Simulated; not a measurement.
# Br on Ta(110): change of the work function

Wanted: Δφ(θ) for Br/Ta(110), starting from the hollow site.

Program: an electronic-structure code. Level of theory: plane-wave DFT, PBE, built-in PAW. Results are calculated unless marked as measured.

## 1. Set-up

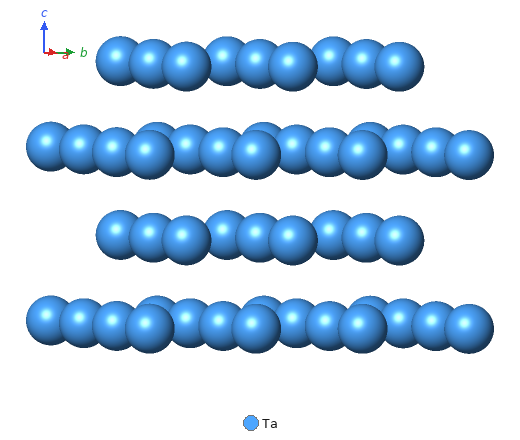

The cell as given, from the side, with the c axis up (tantalum blue). 3×3×1 cells are drawn. Some periodic images of atoms are drawn too.

The cell holds 4 atoms: 4 Ta. Its edges and angles: a = 2.867 Å, b = 2.867 Å, c = 25.022 Å, α = 90.0°, β = 90.0°, γ = 70.5°. Vacuum lies along c.

## 2. The clean slab

The bare slab comes first, as the zero from which every change is counted. The two lowest layers are held at bulk places and the upper ones relax. The dipole correction removes the false field that a one-sided slab makes across the periodic vacuum, so each face gets a flat vacuum level of its own.

Contents of input.yaml:

```yaml
crystal:
  lattice:
    - [2.3405234457, -1.655, 0.0]
    - [2.3405234457, 1.655, 0.0]
    - [0.0, 0.0, 25.0215703372]
  atoms:
    - { symbol: Ta, position: [0.0, 0.0, 0.3596896549] }
    - { symbol: Ta, position: [0.5, 0.5, 0.453229885] }
    - { symbol: Ta, position: [0.0, 0.0, 0.546770115] }
    - { symbol: Ta, position: [0.5, 0.5, 0.6403103451] }
kpoints:
  mp_grid: { grid: [12, 12, 1] }
hamiltonian:
  xc: pbe
scf:
  occupations: { method: fermi_dirac, width: 0.1 }
  convergence: { dr2_threshold: 1.0e-08 }
efield:
  axis: 3
  dipole_correction: true
  ramp_position: 0.97
  ramp_width: 0.06
relax:
  f_tol: 0.02
  max_steps: 60
  constraints: [{ sites: [0, 1] }]
output:
  write_potential: true
  write_density: true
  volumetric_format: npy
```

Command:

```
> dft run input.yaml --threads 4 --pin off --max-ram 6144MiB --backend cpu --events-out ev --progress --plain --runs-dir out
```

Numbers of over 12 decimals in the logs are rounded to 6 here.

Log:

```text
Engine: dft, aarch64-unknown-linux-gnu
Pseudopotentials: kind: paw
Pseudopotential: Ta, paw, valence charge 13, recommended cutoff 420 eV (normal), Ta.paw
Functional definition: PBE
  parameter kappa = 0.804
  parameter beta = 0.066725
  exchange = pbe_x(kappa = kappa, mu = beta*pi^2/3)
  correlation = pbe_c(beta = beta)
Crystal: 4 atoms, lattice volume = 193.845 Å³
Basis set: ecut = 420 eV, 3793 PW (Γ), exchange–correlation on 40×40×360 points (8 copies of the dense FFT grid, shifted against one another)
Bands: 32, of which v1, the nominal top of the filled ones, is band 26 counted from 1 (25 counted from 0)
Symmetry: 4 space group operations
k-points: 43 of 144
Non-local potential: Ta, projectors of the file, l = 0: 3, l = 1: 2, l = 2: 2, l = 3: 1
PAW form: soft (Blöchl's): semilocal exchange-correlation on the pseudo side does not see the compensation charge
PAW one-centre angular grid: Ta, 590 points (default); XC on 64 Gauss nodes
Initial density: superposition of atomic densities (neutral atoms: chi_scale 0, normalization atom), corrected by the library's trained network
Initial wavefunctions: pseudopotential atomic-orbital guess
Functional: x = pbe(κ = 0.804, μ = 0.219515), c = pbe(β = 0.066725)
SCF iter   1: F=—  HF=-39726.805781 eV  |F-HF|=—  |Δ(HF+E_count)|=         —  Δρ=5.76e-3  dr2=1.31e0  ethr=1.77e-3  p=0.000 e·Å  D=2.87e-15 V/Å  ΔV_dip=-0.00 eV  dr2_dipole=3.97e-7  V_vac-E_F(+/−)=4.99/4.99 eV  ⟨swp⟩=7.2  Hψ=6700  notcnv=0
efield: sawtooth ramp at fractional position 0.9700 (set: `efield.ramp_position`, or a place that a band, a saddle search or an elastic batch's reference lends), width 0.0600; the density the first Hamiltonian is built on has a dipole p = 0.000 e·Å; the dipole correction subtracts the counter field D = 2.87e-15 V/Å, which shifts the + side's vacuum level by -0.00 eV against the − side's; the planar-averaged density in the ramp window peaks in size at 1.7e-5 e/Å³
preconditioner: auto → LDOS  [metal: Δε(μ)=0.027 eV  Ē_g=3.845 eV  σ=0.100 eV  W_gap=0.07  n_scr=16 (ndim 8)  ℏωp=11.9 eV  f_vac=0.544  D(μ)=5.69/eV (n_scr^D=18)  β→1.0]
SCF iter   2: F=—  HF=-39726.762829 eV  |F-HF|=—  |Δ(HF+E_count)|=   4.30e-2  Δρ=1.63e-3  dr2=8.36e-3  ethr=1.77e-3  p=0.000 e·Å  D=1.67e-5 V/Å  ΔV_dip=-0.00 eV  dr2_dipole=3.15e-7  V_vac-E_F(+/−)=4.81/4.81 eV  ⟨swp⟩=1.4  Hψ=1741  notcnv=0
SCF iter   3: F=—  HF=-39726.763830 eV  |F-HF|=—  |Δ(HF+E_count)|=   1.00e-3  Δρ=5.10e-4  dr2=2.77e-3  ethr=1.61e-5  p=0.000 e·Å  D=3.06e-6 V/Å  ΔV_dip=-0.00 eV  dr2_dipole=3.35e-9  V_vac-E_F(+/−)=4.83/4.83 eV  ⟨swp⟩=2.9  Hψ=2823  notcnv=0
SCF iter   4: F=—  HF=-39726.763797 eV  |F-HF|=—  |Δ(HF+E_count)|=   3.32e-5  Δρ=1.73e-4  dr2=1.10e-4  ethr=5.34e-6  p=0.000 e·Å  D=2.16e-6 V/Å  ΔV_dip=-0.00 eV  dr2_dipole=4.75e-12  V_vac-E_F(+/−)=4.82/4.82 eV  ⟨swp⟩=2.3  Hψ=2226  notcnv=0
SCF iter   5: F=—  HF=-39726.763802 eV  |F-HF|=—  |Δ(HF+E_count)|=   5.00e-6  Δρ=5.33e-5  dr2=4.45e-6  ethr=2.12e-7  p=0.000 e·Å  D=1.34e-6 V/Å  ΔV_dip=-0.00 eV  dr2_dipole=4.23e-11  V_vac-E_F(+/−)=4.81/4.81 eV  ⟨swp⟩=2.5  Hψ=2216  notcnv=0
SCF iter   6: F=—  HF=-39726.763676 eV  |F-HF|=—  |Δ(HF+E_count)|=   1.25e-4  Δρ=2.05e-5  dr2=1.62e-6  ethr=8.57e-9  p=0.000 e·Å  D=6.97e-7 V/Å  ΔV_dip=-0.00 eV  dr2_dipole=2.92e-13  V_vac-E_F(+/−)=4.81/4.81 eV  ⟨swp⟩=2.7  Hψ=2519  notcnv=0
SCF iter   7: F=—  HF=-39726.763677 eV  |F-HF|=—  |Δ(HF+E_count)|=   4.16e-7  Δρ=5.04e-6  dr2=4.42e-8  ethr=3.12e-9  p=0.000 e·Å  D=3.02e-7 V/Å  ΔV_dip=-0.00 eV  dr2_dipole=1.73e-12  V_vac-E_F(+/−)=4.81/4.81 eV  ⟨swp⟩=2.7  Hψ=2586  notcnv=0
SCF iter   8: F=-39726.763677 eV  HF=-39726.763677 eV  |F-HF|=1.95e-8  |Δ(HF+E_count)|=   7.49e-8  Δρ=1.58e-6  dr2=3.85e-9  ethr=1.92e-11  p=0.000 e·Å  D=1.31e-7 V/Å  ΔV_dip=-0.00 eV  dr2_dipole=1.82e-13  V_vac-E_F(+/−)=4.81/4.81 eV  ⟨swp⟩=10.9  Hψ=10415  notcnv=0
SCF 1 converged in 8 iterations: F = -39726.763677 eV  dr2 = 3.85e-9
  greatest PAW one-centre occupation: 0.999 electrons in one spin orbital (limit 2), on the Ta atom at site 0 (counted from 0), in its partial waves of l = 0
relax step   1: F+E_penalty+E_count = -39726.76367691 eV  Δ(F+E_penalty+E_count) = +0.000e0 eV  max|allowed force component| = 4.148e-1 eV/Å  Δτ_max = 0.0000 Å  (8 SCF iters, accepted)
Initial density: handed on by an earlier stage of this run
Initial wavefunctions: those handed on with the density
iter 1 solved again at ethr=2.39e-3 eV; its pass at ethr=3.10e-3 eV (dr2=1.24e0 eV) is discarded
SCF iter   1: F=—  HF=-39726.839725 eV  |F-HF|=—  |Δ(HF+E_count)|=         —  Δρ=9.90e-3  dr2=1.15e0  ethr=2.39e-3  p=0.000 e·Å  D=1.07e-6 V/Å  ΔV_dip=-0.00 eV  dr2_dipole=5.18e-3  V_vac-E_F(+/−)=4.85/4.85 eV  ⟨swp⟩=1.1  Hψ=5524  notcnv=0
efield: sawtooth ramp at fractional position 0.9700 (set: `efield.ramp_position`, or a place that a band, a saddle search or an elastic batch's reference lends), width 0.0600; the density the first Hamiltonian is built on has a dipole p = 0.000 e·Å; the dipole correction subtracts the counter field D = 1.07e-6 V/Å, which shifts the + side's vacuum level by -0.00 eV against the − side's; the planar-averaged density in the ramp window peaks in size at 9.3e-6 e/Å³
preconditioner: auto → LDOS  [metal: Δε(μ)=0.002 eV  Ē_g=3.957 eV  σ=0.100 eV  W_gap=0.00  n_scr=16 (ndim 8)  ℏωp=11.9 eV  f_vac=0.555  D(μ)=5.52/eV (n_scr^D=18)  β→1.0]
SCF iter   2: F=—  HF=-39726.769057 eV  |F-HF|=—  |Δ(HF+E_count)|=   7.07e-2  Δρ=5.59e-3  dr2=2.66e-1  ethr=2.21e-3  p=0.012 e·Å  D=1.12e-2 V/Å  ΔV_dip=-0.28 eV  dr2_dipole=6.71e-3  V_vac-E_F(+/−)=4.53/4.81 eV  ⟨swp⟩=3.0  Hψ=2184  notcnv=0
SCF iter   3: F=—  HF=-39726.745759 eV  |F-HF|=—  |Δ(HF+E_count)|=   2.33e-2  Δρ=1.82e-3  dr2=2.99e-2  ethr=5.11e-4  p=0.006 e·Å  D=5.53e-3 V/Å  ΔV_dip=-0.14 eV  dr2_dipole=1.11e-3  V_vac-E_F(+/−)=4.69/4.83 eV  ⟨swp⟩=3.1  Hψ=2953  notcnv=0
SCF iter   4: F=—  HF=-39726.742032 eV  |F-HF|=—  |Δ(HF+E_count)|=   3.73e-3  Δρ=4.37e-4  dr2=8.85e-4  ethr=5.74e-5  p=0.006 e·Å  D=5.97e-3 V/Å  ΔV_dip=-0.15 eV  dr2_dipole=2.49e-5  V_vac-E_F(+/−)=4.67/4.82 eV  ⟨swp⟩=2.3  Hψ=2120  notcnv=0
SCF iter   5: F=—  HF=-39726.742227 eV  |F-HF|=—  |Δ(HF+E_count)|=   1.95e-4  Δρ=1.46e-4  dr2=1.02e-4  ethr=1.70e-6  p=0.006 e·Å  D=5.82e-3 V/Å  ΔV_dip=-0.15 eV  dr2_dipole=1.05e-5  V_vac-E_F(+/−)=4.68/4.82 eV  ⟨swp⟩=2.2  Hψ=2050  notcnv=0
SCF iter   6: F=—  HF=-39726.742256 eV  |F-HF|=—  |Δ(HF+E_count)|=   2.93e-5  Δρ=4.66e-5  dr2=2.46e-5  ethr=1.96e-7  p=0.006 e·Å  D=5.53e-3 V/Å  ΔV_dip=-0.14 eV  dr2_dipole=6.35e-6  V_vac-E_F(+/−)=4.68/4.82 eV  ⟨swp⟩=2.4  Hψ=2107  notcnv=0
SCF iter   7: F=—  HF=-39726.742246 eV  |F-HF|=—  |Δ(HF+E_count)|=   1.02e-5  Δρ=1.66e-5  dr2=2.34e-6  ethr=4.72e-8  p=0.006 e·Å  D=5.42e-3 V/Å  ΔV_dip=-0.14 eV  dr2_dipole=1.74e-8  V_vac-E_F(+/−)=4.69/4.82 eV  ⟨swp⟩=2.3  Hψ=1764  notcnv=0
SCF iter   8: F=—  HF=-39726.742124 eV  |F-HF|=—  |Δ(HF+E_count)|=   1.22e-4  Δρ=4.53e-6  dr2=6.34e-8  ethr=4.51e-9  p=0.006 e·Å  D=5.34e-3 V/Å  ΔV_dip=-0.13 eV  dr2_dipole=2.64e-9  V_vac-E_F(+/−)=4.69/4.82 eV  ⟨swp⟩=2.0  Hψ=1815  notcnv=0
SCF iter   9: F=—  HF=-39726.742124 eV  |F-HF|=—  |Δ(HF+E_count)|=   6.07e-8  Δρ=1.58e-6  dr2=1.93e-8  ethr=1.92e-11  p=0.006 e·Å  D=5.32e-3 V/Å  ΔV_dip=-0.13 eV  dr2_dipole=5.06e-9  V_vac-E_F(+/−)=4.69/4.82 eV  ⟨swp⟩=11.3  Hψ=10973  notcnv=0
SCF iter  10: F=-39726.742124 eV  HF=-39726.742124 eV  |F-HF|=1.79e-9  |Δ(HF+E_count)|=   1.34e-8  Δρ=5.81e-7  dr2=1.34e-9  ethr=1.92e-11  p=0.006 e·Å  D=5.31e-3 V/Å  ΔV_dip=-0.13 eV  dr2_dipole=4.40e-10  V_vac-E_F(+/−)=4.69/4.82 eV  ⟨swp⟩=10.0  Hψ=9405  notcnv=0
SCF 2 converged in 10 iterations: F = -39726.742124 eV  dr2 = 1.34e-9
  greatest PAW one-centre occupation: 1.000 electrons in one spin orbital (limit 2), on the Ta atom at site 3 (counted from 0), in its partial waves of l = 0
relax step   2: F+E_penalty+E_count = -39726.74212442 eV  Δ(F+E_penalty+E_count) = +2.155e-2 eV  max|allowed force component| = 7.793e-1 eV/Å  Δτ_max = 0.1926 Å  (10 SCF iters, rejected (line search))
iter 1 solved again at ethr=8.38e-4 eV; its pass at ethr=3.10e-3 eV (dr2=4.36e-1 eV) is discarded
SCF iter   1: F=—  HF=-39726.815846 eV  |F-HF|=—  |Δ(HF+E_count)|=         —  Δρ=5.63e-3  dr2=4.24e-1  ethr=8.38e-4  p=0.006 e·Å  D=5.31e-3 V/Å  ΔV_dip=-0.13 eV  dr2_dipole=4.73e-3  V_vac-E_F(+/−)=4.67/4.80 eV  ⟨swp⟩=1.2  Hψ=4821  notcnv=0
efield: sawtooth ramp at fractional position 0.9700 (set: `efield.ramp_position`, or a place that a band, a saddle search or an elastic batch's reference lends), width 0.0600; the density the first Hamiltonian is built on has a dipole p = 0.006 e·Å; the dipole correction subtracts the counter field D = 5.31e-3 V/Å, which shifts the + side's vacuum level by -0.13 eV against the − side's; the planar-averaged density in the ramp window peaks in size at 5.6e-6 e/Å³
preconditioner: auto → LDOS  [metal: Δε(μ)=0.011 eV  Ē_g=3.847 eV  σ=0.100 eV  W_gap=0.03  n_scr=16 (ndim 8)  ℏωp=11.9 eV  f_vac=0.548  D(μ)=5.97/eV (n_scr^D=30)  β→1.0]
SCF iter   2: F=—  HF=-39726.790129 eV  |F-HF|=—  |Δ(HF+E_count)|=   2.57e-2  Δρ=3.00e-3  dr2=5.27e-2  ethr=8.15e-4  p=-0.002 e·Å  D=-1.66e-3 V/Å  ΔV_dip=0.04 eV  dr2_dipole=2.68e-3  V_vac-E_F(+/−)=4.86/4.82 eV  ⟨swp⟩=2.7  Hψ=2118  notcnv=0
SCF iter   3: F=—  HF=-39726.784849 eV  |F-HF|=—  |Δ(HF+E_count)|=   5.28e-3  Δρ=1.14e-3  dr2=1.41e-2  ethr=1.01e-4  p=0.002 e·Å  D=2.13e-3 V/Å  ΔV_dip=-0.05 eV  dr2_dipole=1.26e-3  V_vac-E_F(+/−)=4.77/4.82 eV  ⟨swp⟩=2.8  Hψ=2591  notcnv=0
SCF iter   4: F=—  HF=-39726.783334 eV  |F-HF|=—  |Δ(HF+E_count)|=   1.52e-3  Δρ=3.41e-4  dr2=1.45e-3  ethr=2.72e-5  p=0.002 e·Å  D=1.77e-3 V/Å  ΔV_dip=-0.04 eV  dr2_dipole=2.49e-4  V_vac-E_F(+/−)=4.77/4.82 eV  ⟨swp⟩=2.0  Hψ=1772  notcnv=0
SCF iter   5: F=—  HF=-39726.783268 eV  |F-HF|=—  |Δ(HF+E_count)|=   6.56e-5  Δρ=1.01e-4  dr2=7.32e-5  ethr=2.78e-6  p=0.002 e·Å  D=1.73e-3 V/Å  ΔV_dip=-0.04 eV  dr2_dipole=4.36e-6  V_vac-E_F(+/−)=4.77/4.82 eV  ⟨swp⟩=2.1  Hψ=1774  notcnv=0
SCF iter   6: F=—  HF=-39726.783249 eV  |F-HF|=—  |Δ(HF+E_count)|=   1.90e-5  Δρ=2.91e-5  dr2=2.16e-6  ethr=1.41e-7  p=0.002 e·Å  D=1.85e-3 V/Å  ΔV_dip=-0.05 eV  dr2_dipole=9.87e-8  V_vac-E_F(+/−)=4.77/4.82 eV  ⟨swp⟩=2.8  Hψ=2503  notcnv=0
SCF iter   7: F=—  HF=-39726.783127 eV  |F-HF|=—  |Δ(HF+E_count)|=   1.22e-4  Δρ=1.01e-5  dr2=3.48e-7  ethr=4.15e-9  p=0.002 e·Å  D=1.92e-3 V/Å  ΔV_dip=-0.05 eV  dr2_dipole=1.11e-8  V_vac-E_F(+/−)=4.77/4.82 eV  ⟨swp⟩=2.3  Hψ=2301  notcnv=0
SCF iter   8: F=—  HF=-39726.783127 eV  |F-HF|=—  |Δ(HF+E_count)|=   2.34e-7  Δρ=2.98e-6  dr2=4.09e-8  ethr=6.70e-10  p=0.002 e·Å  D=1.98e-3 V/Å  ΔV_dip=-0.05 eV  dr2_dipole=1.09e-10  V_vac-E_F(+/−)=4.77/4.82 eV  ⟨swp⟩=2.3  Hψ=2073  notcnv=0
SCF iter   9: F=-39726.783127 eV  HF=-39726.783127 eV  |F-HF|=3.39e-9  |Δ(HF+E_count)|=   3.83e-8  Δρ=1.03e-6  dr2=5.51e-9  ethr=1.92e-11  p=0.002 e·Å  D=1.99e-3 V/Å  ΔV_dip=-0.05 eV  dr2_dipole=6.10e-10  V_vac-E_F(+/−)=4.77/4.82 eV  ⟨swp⟩=10.8  Hψ=10464  notcnv=0
SCF 3 converged in 9 iterations: F = -39726.783127 eV  dr2 = 5.51e-9
relax step   3: F+E_penalty+E_count = -39726.78312741 eV  Δ(F+E_penalty+E_count) = -1.945e-2 eV  max|allowed force component| = 1.779e-2 eV/Å  Δτ_max = 0.0888 Å  (9 SCF iters, accepted)
NSCF: frozen V_eff on 43 k-points
the band table was solved once a step of the walk had ended and its energy, with any forces and stress, was formed, with the checks that follow a solve (7258 applications of the Hamiltonian). They found nothing against the state; the energy, forces and stress were not computed again (output.eigenvalues in the input reference)
WARN: The output density's exchange-correlation potential varies sharply where the density is thin. Do not read a vacuum level from v_tot or v_xc, or from such a field of the output density. On a cell that repeats whose density bears no net charge and no dipole along the vacuum's axis use v_es (v_loc + v_h of the components); under efield.dipole_correction with no amplitude use v_es + v_field, which holds any externa [...]
SCF converged after 9 iterations
Free energy (F): -39726.783127 eV
Harris-Foulkes:  -39726.783127 eV  (|F-HF|=3.39e-9)
Internal energy: -39726.594280 eV  (E = F + TS)
E sigma→0 (E₀):  -39726.688704 eV
Entropy (-TS):   -0.188848 eV (-47.212 meV/atom)
Fermi energy:    4.106388 eV
Dipole field:    D = 0.002028 V/Å  (p = 0.002172 e·Å, saw-weighted, corrected)
Work function:   Φ+ = 4.7668 eV   Φ− = 4.8176 eV
Levels:          The Fermi level and band energies are counted from a zero that moves with the ramp; work functions are not
--- Per-component energies (eV) ---
  E_band       = -1175.816873
  E_kinetic    = 1457.922004
  E_local      = -55624.545187  (includes V_loc(G=0)·N_el)
  E_nonlocal   = 59.651063
  E_hartree    = 27096.646443
  E_xc         = -870.143284
  E_vxc        = -811.251716  (∫ρ·V_xc dr)
  E_paw        = -33585.914433  (= ΣΔE_a)
  E_vpaw       = -450.895849  (= ΣTr[D̂ρ^β])
  E_aug_tail   = 0.000571  (compensation charges beyond the density's cutoff)
  E_efield     = 0.000002  (sawtooth field / dipole correction)
  E_vefield    = 0.002282  (∫n·V_field dr)
  E_ewald      = 21739.788541
  E_smearing   = -0.188848  (= −TS)
  E_closure    = -0.000000  (closes the sum)
  Σ components = -39726.783127   (vs F -39726.783127, Δ=0.00e0)
--- Forces (eV/Å), atoms counted from 1 ---
  atom   1  Ta     0.00000000     0.00000000     0.43128867
  atom   2  Ta     0.00000000     0.00000000    -0.43322402
  atom   3  Ta     0.00000000     0.00000000    -0.01585177
  atom   4  Ta     0.00000000     0.00000000     0.01778526
  max |Σ_I F_I| component: 1.87e-6 eV/Å
--- Band table (eV; the first three rows and the last of 43) ---
  k-point 0: bands = [... 22 lower, 3.5859, 3.8018, 3.9092, 4.4738, 4.5203, 4.6621, 5.1191, 5.3470, ... 2 higher]
  k-point 1: bands = [... 22 lower, 3.5025, 3.7840, 3.9078, 4.2606, 4.4534, 4.7338, 5.0508, 5.2065, ... 2 higher]
  k-point 2: bands = [... 22 lower, 3.3305, 3.6231, 3.8165, 3.9022, 4.1304, 4.4107, 5.2264, 5.4658, ... 2 higher]
  k-point 42: bands = [... 22 lower, 2.9030, 3.3565, 4.2352, 5.6752, 5.9858, 6.4812, 6.5254, 6.5718, ... 2 higher]
--- Relaxed structure (3 steps of the walk, 2 accepted, 0 SCFs on fresh bases) ---
  F+E_penalty+E_count = -39726.78312741 eV   max|allowed force component| = 1.779e-2 eV/Å
  atoms:
    - { symbol: Ta, position: [0.0, 0.0, 0.3596896549] }
    - { symbol: Ta, position: [0.5, 0.5, 0.453230] }
    - { symbol: Ta, position: [0.0, 0.0, 0.546866] }
    - { symbol: Ta, position: [0.5, 0.5, 0.636762] }
```

Elapsed: 32 s, on 4 threads of Arm Neoverse N1, shared host; peak memory 0.57 GiB.

Relaxation path:

```csv
step,energy less that of the first step (eV),largest force component (eV/Å)
1,0.0000,0.4148
2,0.0216,0.7793
3,-0.0194,0.0178
```

Relaxation step 2 was tried and not accepted.

Forces are held to the 4 operations that the run works with; a distortion that breaks them can't arise in this run.

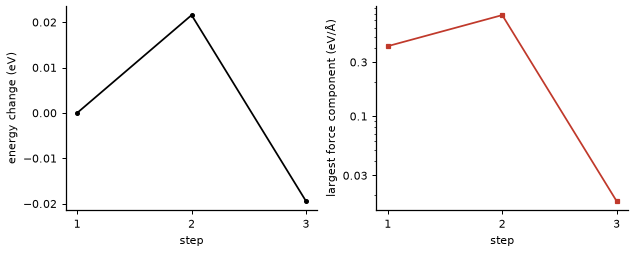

Energy and largest force along the relaxation.

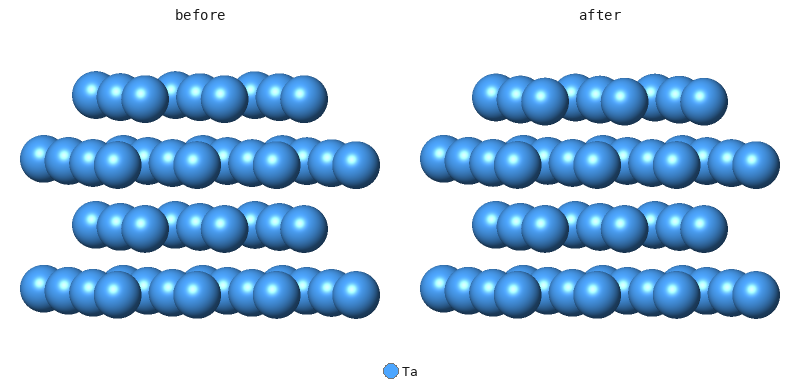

Before and after, at one scale.

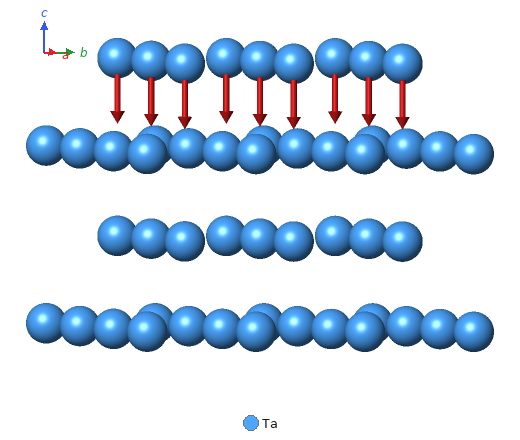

Displacements in the relaxation, exaggerated; the longest in the cell stands for 0.09 Å. 3×3×1 cells are drawn. Some periodic images of atoms are drawn too.

The atoms that moved most (Å):

```csv
atom,dx,dy,dz,length
Ta4,0.000,0.000,-0.089,0.089
```

Numbers from this step:

```
energy at zero smearing        : -39726.6887 eV
work function, upper face      : 4.767 eV
work function, lower face      : 4.818 eV
dipole along the normal        : 0.002172 e·Å
step between the vacuum levels : -0.05074 eV
```

Running mean over 2.341 Å of the planar mean; the ramp of the sawtooth is left out. Table of electron's electrostatic potential energy less the Fermi level by z:

```csv
z (Å),electron's electrostatic potential energy less the Fermi level (eV)
4,4.82
5,4.80
6,4.62
7,2.96
8,-5.19
9,-10.1
10,-10.0
11,-9.98
12,-9.96
13,-9.96
14,-10.3
15,-10.9
16,-10.1
17,-4.55
18,3.18
19,4.60
20,4.75
21,4.77
```

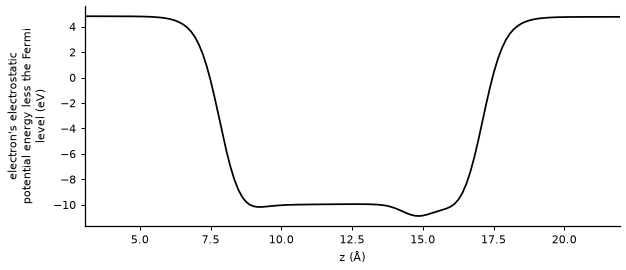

Electron's electrostatic potential energy less the Fermi level against z.

The relaxation took 3 steps and lowered the energy by 0.019 eV; the largest force on the free atoms ends at 0.018 eV/Å.

The work function of the upper face is 4.77 eV.

(Part 1 of 3 ends here.)

[Logs are printed without paths, hosts, clocks, repeated set-up lines and the standing remarks that a program may print on its own settings, such as how far it seeks lower states.]

[Hosts, paths, dates, database ids (printed as entryN), source tags and the programs' standing remarks are cut or masked in the printed files.]

[Maps of the electrostatic potential energy from the program leave out the sawtooth potential of an applied field or a dipole correction, so their vacuum need not be flat; planar profiles and work functions include it.]
